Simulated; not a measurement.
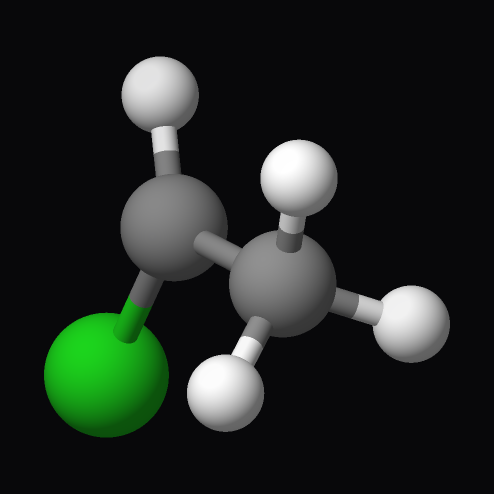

Colours: carbon grey, chlorine green, hydrogen white.

The species is neutral and a spin doublet.

Describe the molecule.

Formula C2H4Cl. It is an open-shell species. Coordination: 1 C tetrahedral; 1 C trigonal planar.

The parts below concern this one geometry. Atoms keep their numbers from picture to picture. Computed geometry: PBE0-D4/def2-TZVP optimisation. No frequency run is at hand to confirm it as a minimum.

Charges

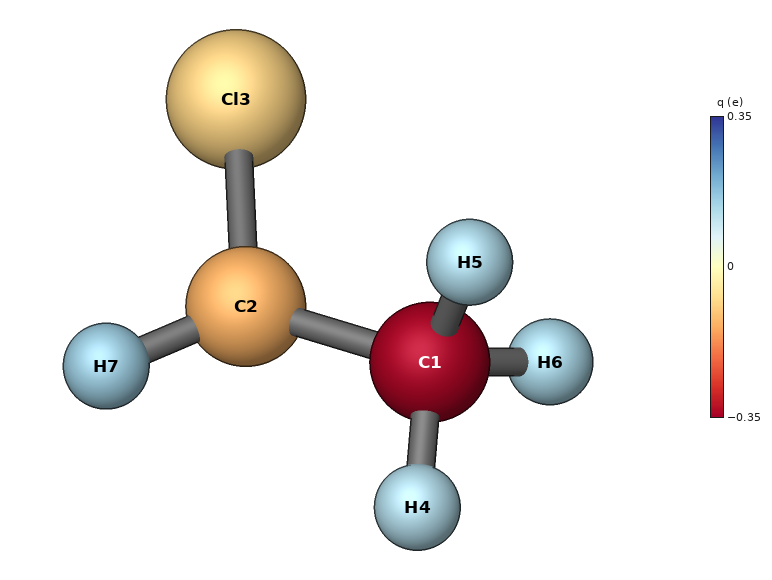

Atoms are coloured by their Mulliken charges. No frequency run is at hand to confirm it as a minimum. Properties computed with UKS PBE0-D4/def2-TZVP.

Which atom carries the highest charge (most positive or least negative)?

H7 (0.15 e).

And the lowest?

C1 (−0.34 e).

Give the Mulliken charges atom by atom.

| atom | value (e) |
| --- | --- |
| C1 | −0.34 |
| C2 | −0.13 |
| Cl3 | −0.08 |
| H4 | 0.13 |
| H5 | 0.13 |
| H6 | 0.14 |
| H7 | 0.15 |

Electronic properties

No frequency run is at hand to confirm it as a minimum. Method: UHF-CCSD(T), frozen core/def2-TZVPP.

What is the ⟨S²⟩ of the determinant?

0.768.

Give the T1 diagnostic at this level.

0.014.

Dipole moment

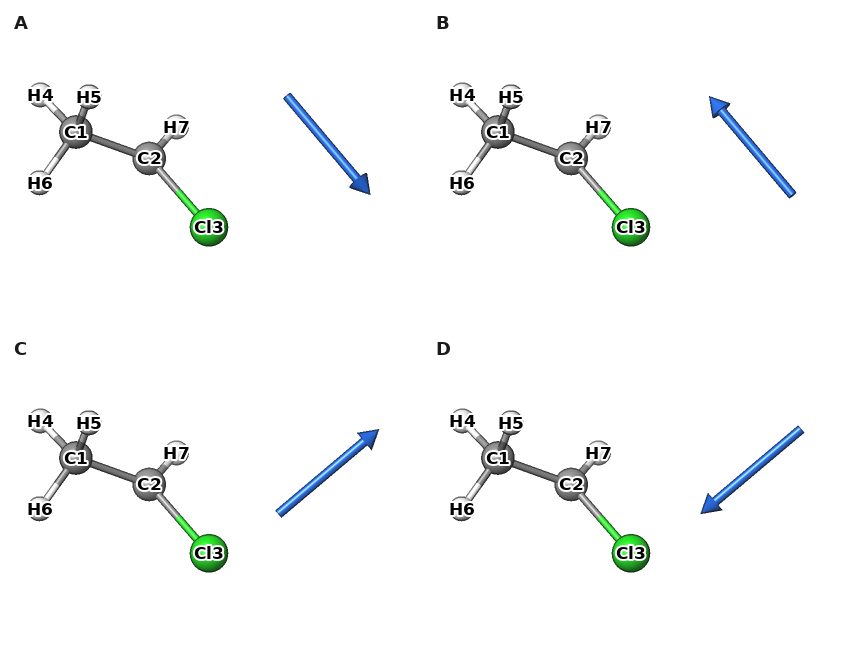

The same molecule four times, each with an arrow. No frequency run is at hand to confirm it as a minimum. Level of theory: UKS PBE0-D4/def2-TZVP.

Which arrow points along the dipole moment, from the negative to the positive end?

B. The dipole moment is 1.49 D; it points from the side of Cl3 to the side of H4 (the outermost atoms at the two ends).

Mulliken values depend strongly on the basis set and can even reverse the polarity of a bond.

Wall times with 7 atoms in the input: PBE0-D4/def2-TZVP, 26 s; CCSD(T)/def2-TZVPP, 74 s. They ran on 2 threads of Arm Neoverse V1. Launch command: `dft run in.yaml --threads 2 --pin off --events-out ev --progress --plain --max-ram 4352MiB`. Each time covers all that its run computed. The hosts were shared, so the times are rough. The program was a development build.
